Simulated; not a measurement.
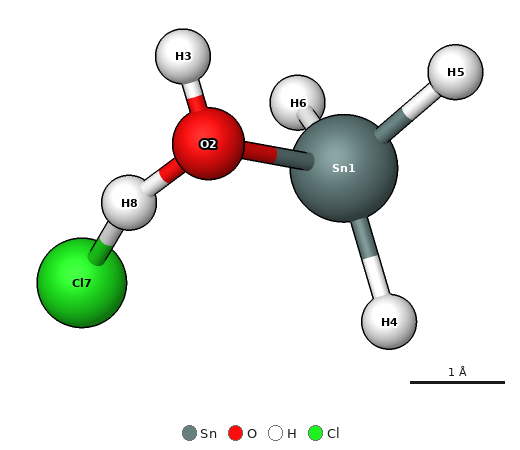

**Figure 1.** The structure as given in the input (ball-and-stick view, seen at a tilt; atoms are numbered from 1 in the order of the input). Sticks mark near contacts. Bond lengths as drawn: Cl–H 1.54 Å, H–O 0.98 to 1.24 Å, H–Sn 1.71 to 1.74 Å and O–Sn 2.14 Å.

# Run report: SnH5ClO, molecular dynamics (part 1 of 3)

The run: molecular dynamics of SnH5ClO. Method and program: RKS PBE/def2-SVP.

It belongs to a series of runs on one base structure; here: dynamics from the highest image of the converged band. Figures and captions count atoms from 1; the log counts them from 0 in places.

**Output**
```
Engine: dft, x86_64-unknown-linux-gnu
Functional definition: PBE
  parameter kappa = 0.804
  parameter beta = 0.06672455060314922
  exchange = pbe_x(kappa = kappa, mu = beta*pi^2/3)
  correlation = pbe_c(beta = beta)
919 factors; their error is unknown
mean field evaluation 1: about -20464.2138 eV, gradient 5.1e1 eV
mean field evaluation 2: about -20434.2334 eV, gradient 1.3e2 eV
mean field evaluation 4: about -20468.8854 eV, gradient 7.7e0 eV
mean field evaluation 8: about -20469.0492 eV, gradient 2.6e-1 eV
mean field evaluation 16: about -20469.0254 eV, gradient 5.8e-5 eV
mean field -20469.02537075 eV, -752.2228079713 hartree, gradient 5.8e-5 eV, S^2 0.000000; 0 other end points of the search recorded, 0 dependent functions left out
the calculation of the forces begins
reference -20469.02540880 eV, -752.2228093698 hartree; 26, 26 occupied and 57, 57 virtual orbitals, 919 factors
md step     0: t =     0.00 fs  T =   100.0 K  F+E_penalty+E_count = -20469.02537075 eV  E_kin = 0.077556 eV  conserved = -20468.94781475 eV  (25 SCF iters)
these checks for a lower state are left out or cut short: starts, cluster_reference, orbital_swaps, neighbouring_geometries, increment
919 factors; their error is unknown
mean field -20469.02437839 eV, -752.2227715027 hartree, gradient 1.4e-5 eV, S^2 0.000000; 0 other end points of the search recorded, 0 dependent functions left out
the calculation of the forces begins
reference -20469.02441645 eV, -752.2227729013 hartree; 26, 26 occupied and 57, 57 virtual orbitals, 919 factors
md step     1: t =     0.50 fs  T =    98.7 K  F+E_penalty+E_count = -20469.02437839 eV  E_kin = 0.076581 eV  conserved = -20468.94779776 eV  (27 SCF iters)
[... from here on the SCF iterations and repeated set-up lines of each step are left out, up to the last step ...]
md step     2: t =     1.00 fs  T =    95.3 K  F+E_penalty+E_count = -20469.02168044 eV  E_kin = 0.073931 eV  conserved = -20468.94774976 eV  (27 SCF iters)
md step     3: t =     1.50 fs  T =    90.7 K  F+E_penalty+E_count = -20469.01802683 eV  E_kin = 0.070336 eV  conserved = -20468.94769082 eV  (27 SCF iters)
md step     4: t =     2.00 fs  T =    86.0 K  F+E_penalty+E_count = -20469.01433327 eV  E_kin = 0.066686 eV  conserved = -20468.94764688 eV  (27 SCF iters)
md step     5: t =     2.50 fs  T =    82.1 K  F+E_penalty+E_count = -20469.01128472 eV  E_kin = 0.063649 eV  conserved = -20468.94763536 eV  (27 SCF iters)
md step     6: t =     3.00 fs  T =    79.2 K  F+E_penalty+E_count = -20469.00906986 eV  E_kin = 0.061415 eV  conserved = -20468.94765527 eV  (26 SCF iters)
md step     7: t =     3.50 fs  T =    77.0 K  F+E_penalty+E_count = -20469.00739565 eV  E_kin = 0.059707 eV  conserved = -20468.94768862 eV  (26 SCF iters)
md step     8: t =     4.00 fs  T =    74.8 K  F+E_penalty+E_count = -20469.00575721 eV  E_kin = 0.058044 eV  conserved = -20468.94771284 eV  (27 SCF iters)
md step     9: t =     4.50 fs  T =    72.3 K  F+E_penalty+E_count = -20469.00378363 eV  E_kin = 0.056070 eV  conserved = -20468.94771360 eV  (27 SCF iters)
md step    10: t =     5.00 fs  T =    69.3 K  F+E_penalty+E_count = -20469.00146154 eV  E_kin = 0.053771 eV  conserved = -20468.94769102 eV  (27 SCF iters)
md step    11: t =     5.50 fs  T =    66.4 K  F+E_penalty+E_count = -20468.99913946 eV  E_kin = 0.051482 eV  conserved = -20468.94765701 eV  (27 SCF iters)
md step    12: t =     6.00 fs  T =    64.1 K  F+E_penalty+E_count = -20468.99734573 eV  E_kin = 0.049717 eV  conserved = -20468.94762825 eV  (27 SCF iters)
md step    13: t =     6.50 fs  T =    63.1 K  F+E_penalty+E_count = -20468.99652859 eV  E_kin = 0.048910 eV  conserved = -20468.94761877 eV  (26 SCF iters)
md step    14: t =     7.00 fs  T =    63.4 K  F+E_penalty+E_count = -20468.99683400 eV  E_kin = 0.049199 eV  conserved = -20468.94763505 eV  (26 SCF iters)
md step    15: t =     7.50 fs  T =    64.9 K  F+E_penalty+E_count = -20468.99800197 eV  E_kin = 0.050328 eV  conserved = -20468.94767388 eV  (26 SCF iters)
md step    16: t =     8.00 fs  T =    66.7 K  F+E_penalty+E_count = -20468.99941671 eV  E_kin = 0.051693 eV  conserved = -20468.94772327 eV  (26 SCF iters)
md step    17: t =     8.50 fs  T =    67.7 K  F+E_penalty+E_count = -20469.00029984 eV  E_kin = 0.052535 eV  conserved = -20468.94776522 eV  (26 SCF iters)
md step    18: t =     9.00 fs  T =    67.3 K  F+E_penalty+E_count = -20468.99999352 eV  E_kin = 0.052211 eV  conserved = -20468.94778218 eV  (26 SCF iters)
md step    19: t =     9.50 fs  T =    65.1 K  F+E_penalty+E_count = -20468.99823445 eV  E_kin = 0.050469 eV  conserved = -20468.94776503 eV  (26 SCF iters)
md step    20: t =    10.00 fs  T =    61.3 K  F+E_penalty+E_count = -20468.99529482 eV  E_kin = 0.047577 eV  conserved = -20468.94771829 eV  (26 SCF iters)
md step    21: t =    10.50 fs  T =    57.0 K  F+E_penalty+E_count = -20468.99189947 eV  E_kin = 0.044238 eV  conserved = -20468.94766195 eV  (27 SCF iters)
md step    22: t =    11.00 fs  T =    53.2 K  F+E_penalty+E_count = -20468.98891703 eV  E_kin = 0.041295 eV  conserved = -20468.94762191 eV  (27 SCF iters)
md step    23: t =    11.50 fs  T =    50.7 K  F+E_penalty+E_count = -20468.98696623 eV  E_kin = 0.039351 eV  conserved = -20468.94761561 eV  (27 SCF iters)
md step    24: t =    12.00 fs  T =    49.7 K  F+E_penalty+E_count = -20468.98615134 eV  E_kin = 0.038510 eV  conserved = -20468.94764177 eV  (27 SCF iters)
md step    25: t =    12.50 fs  T =    49.5 K  F+E_penalty+E_count = -20468.98607874 eV  E_kin = 0.038397 eV  conserved = -20468.94768221 eV  (27 SCF iters)
md step    26: t =    13.00 fs  T =    49.5 K  F+E_penalty+E_count = -20468.98613218 eV  E_kin = 0.038419 eV  conserved = -20468.94771352 eV  (27 SCF iters)
md step    27: t =    13.50 fs  T =    49.1 K  F+E_penalty+E_count = -20468.98583001 eV  E_kin = 0.038110 eV  conserved = -20468.94772049 eV  (27 SCF iters)
md step    28: t =    14.00 fs  T =    48.2 K  F+E_penalty+E_count = -20468.98506230 eV  E_kin = 0.037360 eV  conserved = -20468.94770252 eV  (27 SCF iters)
md step    29: t =    14.50 fs  T =    47.0 K  F+E_penalty+E_count = -20468.98410607 eV  E_kin = 0.036435 eV  conserved = -20468.94767134 eV  (27 SCF iters)
md step    30: t =    15.00 fs  T =    46.2 K  F+E_penalty+E_count = -20468.98344778 eV  E_kin = 0.035804 eV  conserved = -20468.94764357 eV  (27 SCF iters)
md step    31: t =    15.50 fs  T =    46.3 K  F+E_penalty+E_count = -20468.98352250 eV  E_kin = 0.035889 eV  conserved = -20468.94763366 eV  (27 SCF iters)
md step    32: t =    16.00 fs  T =    47.5 K  F+E_penalty+E_count = -20468.98448601 eV  E_kin = 0.036837 eV  conserved = -20468.94764859 eV  (27 SCF iters)
md step    33: t =    16.50 fs  T =    49.5 K  F+E_penalty+E_count = -20468.98610427 eV  E_kin = 0.038419 eV  conserved = -20468.94768557 eV  (27 SCF iters)
md step    34: t =    17.00 fs  T =    51.7 K  F+E_penalty+E_count = -20468.98779811 eV  E_kin = 0.040065 eV  conserved = -20468.94773301 eV  (27 SCF iters)
md step    35: t =    17.50 fs  T =    52.9 K  F+E_penalty+E_count = -20468.98883233 eV  E_kin = 0.041060 eV  conserved = -20468.94777232 eV  (27 SCF iters)
md step    36: t =    18.00 fs  T =    52.6 K  F+E_penalty+E_count = -20468.98860041 eV  E_kin = 0.040814 eV  conserved = -20468.94778606 eV  (27 SCF iters)
md step    37: t =    18.50 fs  T =    50.5 K  F+E_penalty+E_count = -20468.98689939 eV  E_kin = 0.039135 eV  conserved = -20468.94776456 eV  (27 SCF iters)
md step    38: t =    19.00 fs  T =    46.9 K  F+E_penalty+E_count = -20468.98407543 eV  E_kin = 0.036363 eV  conserved = -20468.94771282 eV  (26 SCF iters)
md step    39: t =    19.50 fs  T =    42.9 K  F+E_penalty+E_count = -20468.98093973 eV  E_kin = 0.033289 eV  conserved = -20468.94765112 eV  (27 SCF iters)
md step    40: t =    20.00 fs  T =    39.8 K  F+E_penalty+E_count = -20468.97845373 eV  E_kin = 0.030848 eV  conserved = -20468.94760587 eV  (27 SCF iters)
md step    41: t =    20.50 fs  T =    38.3 K  F+E_penalty+E_count = -20468.97732129 eV  E_kin = 0.029725 eV  conserved = -20468.94759592 eV  (27 SCF iters)
md step    42: t =    21.00 fs  T =    38.8 K  F+E_penalty+E_count = -20468.97770298 eV  E_kin = 0.030082 eV  conserved = -20468.94762115 eV  (27 SCF iters)
md step    43: t =    21.50 fs  T =    40.7 K  F+E_penalty+E_count = -20468.97921517 eV  E_kin = 0.031551 eV  conserved = -20468.94766373 eV  (22 SCF iters)
md step    44: t =    22.00 fs  T =    43.2 K  F+E_penalty+E_count = -20468.98119887 eV  E_kin = 0.033499 eV  conserved = -20468.94769996 eV  (27 SCF iters)
md step    45: t =    22.50 fs  T =    45.6 K  F+E_penalty+E_count = -20468.98308422 eV  E_kin = 0.035371 eV  conserved = -20468.94771350 eV  (27 SCF iters)
md step    46: t =    23.00 fs  T =    47.6 K  F+E_penalty+E_count = -20468.98464603 eV  E_kin = 0.036944 eV  conserved = -20468.94770240 eV  (27 SCF iters)
md step    47: t =    23.50 fs  T =    49.5 K  F+E_penalty+E_count = -20468.98604108 eV  E_kin = 0.038364 eV  conserved = -20468.94767715 eV  (27 SCF iters)
md step    48: t =    24.00 fs  T =    51.6 K  F+E_penalty+E_count = -20468.98765074 eV  E_kin = 0.039997 eV  conserved = -20468.94765370 eV  (27 SCF iters)
md step    49: t =    24.50 fs  T =    54.4 K  F+E_penalty+E_count = -20468.98983332 eV  E_kin = 0.042187 eV  conserved = -20468.94764606 eV  (27 SCF iters)
md step    50: t =    25.00 fs  T =    58.1 K  F+E_penalty+E_count = -20468.99270229 eV  E_kin = 0.045041 eV  conserved = -20468.94766105 eV  (27 SCF iters)
md step    51: t =    25.50 fs  T =    62.3 K  F+E_penalty+E_count = -20468.99601536 eV  E_kin = 0.048319 eV  conserved = -20468.94769683 eV  (27 SCF iters)
md step    52: t =    26.00 fs  T =    66.4 K  F+E_penalty+E_count = -20468.99920967 eV  E_kin = 0.051468 eV  conserved = -20468.94774194 eV  (27 SCF iters)
md step    53: t =    26.50 fs  T =    69.4 K  F+E_penalty+E_count = -20469.00158150 eV  E_kin = 0.053802 eV  conserved = -20468.94777931 eV  (27 SCF iters)
md step    54: t =    27.00 fs  T =    70.6 K  F+E_penalty+E_count = -20469.00255549 eV  E_kin = 0.054764 eV  conserved = -20468.94779181 eV  (27 SCF iters)
md step    55: t =    27.50 fs  T =    69.9 K  F+E_penalty+E_count = -20469.00194990 eV  E_kin = 0.054180 eV  conserved = -20468.94777011 eV  (27 SCF iters)
md step    56: t =    28.00 fs  T =    67.6 K  F+E_penalty+E_count = -20469.00011571 eV  E_kin = 0.052396 eV  conserved = -20468.94771924 eV  (27 SCF iters)
md step    57: t =    28.50 fs  T =    64.7 K  F+E_penalty+E_count = -20468.99785203 eV  E_kin = 0.050193 eV  conserved = -20468.94765901 eV  (27 SCF iters)
md step    58: t =    29.00 fs  T =    62.5 K  F+E_penalty+E_count = -20468.99609638 eV  E_kin = 0.048481 eV  conserved = -20468.94761561 eV  (26 SCF iters)
md step    59: t =    29.50 fs  T =    61.8 K  F+E_penalty+E_count = -20468.99552315 eV  E_kin = 0.047916 eV  conserved = -20468.94760724 eV  (27 SCF iters)
md step    60: t =    30.00 fs  T =    62.7 K  F+E_penalty+E_count = -20468.99626650 eV  E_kin = 0.048633 eV  conserved = -20468.94763346 eV  (27 SCF iters)
md step    61: t =    30.50 fs  T =    64.8 K  F+E_penalty+E_count = -20468.99792673 eV  E_kin = 0.050251 eV  conserved = -20468.94767613 eV  (27 SCF iters)
md step    62: t =    31.00 fs  T =    67.2 K  F+E_penalty+E_count = -20468.99984597 eV  E_kin = 0.052135 eV  conserved = -20468.94771102 eV  (27 SCF iters)
md step    63: t =    31.50 fs  T =    69.3 K  F+E_penalty+E_count = -20469.00147837 eV  E_kin = 0.053757 eV  conserved = -20468.94772175 eV  (27 SCF iters)
md step    64: t =    32.00 fs  T =    70.8 K  F+E_penalty+E_count = -20469.00264621 eV  E_kin = 0.054939 eV  conserved = -20468.94770679 eV  (27 SCF iters)
md step    65: t =    32.50 fs  T =    72.1 K  F+E_penalty+E_count = -20469.00357196 eV  E_kin = 0.055895 eV  conserved = -20468.94767716 eV  (27 SCF iters)
md step    66: t =    33.00 fs  T =    73.6 K  F+E_penalty+E_count = -20469.00471072 eV  E_kin = 0.057061 eV  conserved = -20468.94764963 eV  (27 SCF iters)
md step    67: t =    33.50 fs  T =    75.9 K  F+E_penalty+E_count = -20469.00648958 eV  E_kin = 0.058851 eV  conserved = -20468.94763902 eV  (27 SCF iters)
md step    68: t =    34.00 fs  T =    79.2 K  F+E_penalty+E_count = -20469.00907382 eV  E_kin = 0.061421 eV  conserved = -20468.94765281 eV  (27 SCF iters)
md step    69: t =    34.50 fs  T =    83.2 K  F+E_penalty+E_count = -20469.01224707 eV  E_kin = 0.064558 eV  conserved = -20468.94768879 eV  (27 SCF iters)
md step    70: t =    35.00 fs  T =    87.3 K  F+E_penalty+E_count = -20469.01544599 eV  E_kin = 0.067710 eV  conserved = -20468.94773585 eV  (27 SCF iters)
md step    71: t =    35.50 fs  T =    90.5 K  F+E_penalty+E_count = -20469.01794130 eV  E_kin = 0.070165 eV  conserved = -20468.94777584 eV  (27 SCF iters)
md step    72: t =    36.00 fs  T =    92.0 K  F+E_penalty+E_count = -20469.01911734 eV  E_kin = 0.071326 eV  conserved = -20468.94779122 eV  (27 SCF iters)
md step    73: t =    36.50 fs  T =    91.5 K  F+E_penalty+E_count = -20469.01874728 eV  E_kin = 0.070975 eV  conserved = -20468.94777205 eV  (27 SCF iters)
md step    74: t =    37.00 fs  T =    89.5 K  F+E_penalty+E_count = -20469.01714265 eV  E_kin = 0.069420 eV  conserved = -20468.94772288 eV  (27 SCF iters)
md step    75: t =    37.50 fs  T =    86.9 K  F+E_penalty+E_count = -20469.01507579 eV  E_kin = 0.067412 eV  conserved = -20468.94766357 eV  (27 SCF iters)
md step    76: t =    38.00 fs  T =    84.9 K  F+E_penalty+E_count = -20469.01347145 eV  E_kin = 0.065851 eV  conserved = -20468.94762068 eV  (27 SCF iters)
md step    77: t =    38.50 fs  T =    84.3 K  F+E_penalty+E_count = -20469.01300192 eV  E_kin = 0.065389 eV  conserved = -20468.94761243 eV  (27 SCF iters)
md step    78: t =    39.00 fs  T =    85.3 K  F+E_penalty+E_count = -20469.01380624 eV  E_kin = 0.066168 eV  conserved = -20468.94763866 eV  (26 SCF iters)
md step    79: t =    39.50 fs  T =    87.4 K  F+E_penalty+E_count = -20469.01549320 eV  E_kin = 0.067812 eV  conserved = -20468.94768100 eV  (27 SCF iters)
md step    80: t =    40.00 fs  T =    89.9 K  F+E_penalty+E_count = -20469.01741770 eV  E_kin = 0.069702 eV  conserved = -20468.94771539 eV  (27 SCF iters)
md step    81: t =    40.50 fs  T =    92.0 K  F+E_penalty+E_count = -20469.01905085 eV  E_kin = 0.071326 eV  conserved = -20468.94772530 eV  (27 SCF iters)
md step    82: t =    41.00 fs  T =    93.5 K  F+E_penalty+E_count = -20469.02023580 eV  E_kin = 0.072526 eV  conserved = -20468.94770934 eV  (27 SCF iters)
md step    83: t =    41.50 fs  T =    94.8 K  F+E_penalty+E_count = -20469.02121610 eV  E_kin = 0.073537 eV  conserved = -20468.94767891 eV  (27 SCF iters)
md step    84: t =    42.00 fs  T =    96.5 K  F+E_penalty+E_count = -20469.02246256 eV  E_kin = 0.074812 eV  conserved = -20468.94765105 eV  (27 SCF iters)
md step    85: t =    42.50 fs  T =    99.0 K  F+E_penalty+E_count = -20469.02440759 eV  E_kin = 0.076767 eV  conserved = -20468.94764082 eV  (26 SCF iters)
md step    86: t =    43.00 fs  T =   102.6 K  F+E_penalty+E_count = -20469.02720864 eV  E_kin = 0.079553 eV  conserved = -20468.94765562 eV  (27 SCF iters)
md step    87: t =    43.50 fs  T =   106.9 K  F+E_penalty+E_count = -20469.03062956 eV  E_kin = 0.082937 eV  conserved = -20468.94769301 eV  (27 SCF iters)
md step    88: t =    44.00 fs  T =   111.3 K  F+E_penalty+E_count = -20469.03407922 eV  E_kin = 0.086338 eV  conserved = -20468.94774108 eV  (27 SCF iters)
md step    89: t =    44.50 fs  T =   114.8 K  F+E_penalty+E_count = -20469.03680009 eV  E_kin = 0.089018 eV  conserved = -20468.94778204 eV  (27 SCF iters)
md step    90: t =    45.00 fs  T =   116.5 K  F+E_penalty+E_count = -20469.03815091 eV  E_kin = 0.090353 eV  conserved = -20468.94779801 eV  (27 SCF iters)
md step    91: t =    45.50 fs  T =   116.2 K  F+E_penalty+E_count = -20469.03788417 eV  E_kin = 0.090105 eV  conserved = -20468.94777943 eV  (27 SCF iters)
md step    92: t =    46.00 fs  T =   114.2 K  F+E_penalty+E_count = -20469.03629144 eV  E_kin = 0.088560 eV  conserved = -20468.94773107 eV  (27 SCF iters)
md step    93: t =    46.50 fs  T =   111.5 K  F+E_penalty+E_count = -20469.03412040 eV  E_kin = 0.086447 eV  conserved = -20468.94767323 eV  (27 SCF iters)
md step    94: t =    47.00 fs  T =   109.1 K  F+E_penalty+E_count = -20469.03226210 eV  E_kin = 0.084630 eV  conserved = -20468.94763219 eV  (27 SCF iters)
md step    95: t =    47.50 fs  T =   108.0 K  F+E_penalty+E_count = -20469.03134992 eV  E_kin = 0.083724 eV  conserved = -20468.94762581 eV  (27 SCF iters)
md step    96: t =    48.00 fs  T =   108.1 K  F+E_penalty+E_count = -20469.03148777 eV  E_kin = 0.083835 eV  conserved = -20468.94765314 eV  (27 SCF iters)
md step    97: t =    48.50 fs  T =   109.0 K  F+E_penalty+E_count = -20469.03226466 eV  E_kin = 0.084569 eV  conserved = -20468.94769550 eV  (27 SCF iters)
md step    98: t =    49.00 fs  T =   110.0 K  F+E_penalty+E_count = -20469.03303648 eV  E_kin = 0.085308 eV  conserved = -20468.94772871 eV  (26 SCF iters)
md step    99: t =    49.50 fs  T =   110.3 K  F+E_penalty+E_count = -20469.03329500 eV  E_kin = 0.085558 eV  conserved = -20468.94773675 eV  (26 SCF iters)
md step   100: t =    50.00 fs  T =   109.9 K  F+E_penalty+E_count = -20469.03291732 eV  E_kin = 0.085199 eV  conserved = -20468.94771843 eV  (26 SCF iters)
md step   101: t =    50.50 fs  T =   109.0 K  F+E_penalty+E_count = -20469.03218970 eV  E_kin = 0.084504 eV  conserved = -20468.94768521 eV  (27 SCF iters)
md step   102: t =    51.00 fs  T =   108.3 K  F+E_penalty+E_count = -20469.03163293 eV  E_kin = 0.083979 eV  conserved = -20468.94765406 eV  (27 SCF iters)
md step   103: t =    51.50 fs  T =   108.4 K  F+E_penalty+E_count = -20469.03173772 eV  E_kin = 0.084098 eV  conserved = -20468.94763988 eV  (27 SCF iters)
md step   104: t =    52.00 fs  T =   109.7 K  F+E_penalty+E_count = -20469.03272877 eV  E_kin = 0.085078 eV  conserved = -20468.94765032 eV  (27 SCF iters)
md step   105: t =    52.50 fs  T =   111.9 K  F+E_penalty+E_count = -20469.03444252 eV  E_kin = 0.086759 eV  conserved = -20468.94768339 eV  (27 SCF iters)
md step   106: t =    53.00 fs  T =   114.3 K  F+E_penalty+E_count = -20469.03635788 eV  E_kin = 0.088630 eV  conserved = -20468.94772803 eV  (27 SCF iters)
md step   107: t =    53.50 fs  T =   116.1 K  F+E_penalty+E_count = -20469.03777283 eV  E_kin = 0.090006 eV  conserved = -20468.94776715 eV  (27 SCF iters)
md step   108: t =    54.00 fs  T =   116.4 K  F+E_penalty+E_count = -20469.03807555 eV  E_kin = 0.090292 eV  conserved = -20468.94778341 eV  (27 SCF iters)
md step   109: t =    54.50 fs  T =   115.1 K  F+E_penalty+E_count = -20469.03701444 eV  E_kin = 0.089247 eV  conserved = -20468.94776712 eV  (27 SCF iters)
md step   110: t =    55.00 fs  T =   112.3 K  F+E_penalty+E_count = -20469.03484444 eV  E_kin = 0.087122 eV  conserved = -20468.94772281 eV  (27 SCF iters)
md step   111: t =    55.50 fs  T =   109.1 K  F+E_penalty+E_count = -20469.03225241 eV  E_kin = 0.084583 eV  conserved = -20468.94766967 eV  (27 SCF iters)
md step   112: t =    56.00 fs  T =   106.3 K  F+E_penalty+E_count = -20469.03006022 eV  E_kin = 0.082427 eV  conserved = -20468.94763292 eV  (27 SCF iters)
md step   113: t =    56.50 fs  T =   104.7 K  F+E_penalty+E_count = -20469.02884010 eV  E_kin = 0.081211 eV  conserved = -20468.94762955 eV  (27 SCF iters)
```

Time and hardware: the PBE/def2-SVP dynamics run behind this (8 atoms in its input) took 5.8 min (wall time) on one thread of AMD EPYC 7B13 (Zen 3), with a peak memory of 0.13 GiB. Launch command: `dft run input.yaml --threads 1 --pin off --max-ram 2048MiB --backend cpu --events-out ev --progress --plain --runs-dir out`. The host was shared, and the program was a development build.
